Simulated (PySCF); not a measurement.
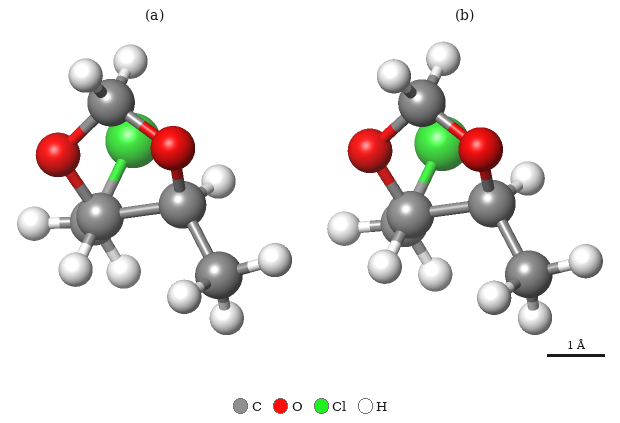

The structure of C$_{5}$H$_{9}$ClO$_{2}$ before (left) and after (right) a relaxation, at one scale.

The picture is a ball-and-stick view, seen from a free direction.

The start comes from GFN2-xTB. Its atoms were then displaced at random by about 0.01 Å.

Computed with PySCF 2.14.0, density-fitted response routines, PBE0-D3(BJ)/def2-SVP geometry optimisation, gas phase. 

> Describe what moved and what it gained.

The atom that moves furthest after the best rigid fit is an O atom (0.11 Å). By element the largest moves are O 0.11 Å, H 0.10 Å, Cl 0.07 Å, C 0.06 Å. Near-neighbour distances that change, for instance: C–H 1.054 → 1.101 Å, C–O 1.428 → 1.388 Å, C–H 1.071 → 1.111 Å, C–C 1.542 → 1.514 Å. Bond angles that change, for instance: O–C–H 105.8° → 109.3°, O–C–H 113.0° → 109.8°, H–C–H 111.6° → 108.8°. The energy falls by 15.5 kJ/mol in 7 geometry steps. Cost: 4 min on 1 thread of Intel(R) Xeon(R) Processor @ 2.50GHz, with other jobs on the host.
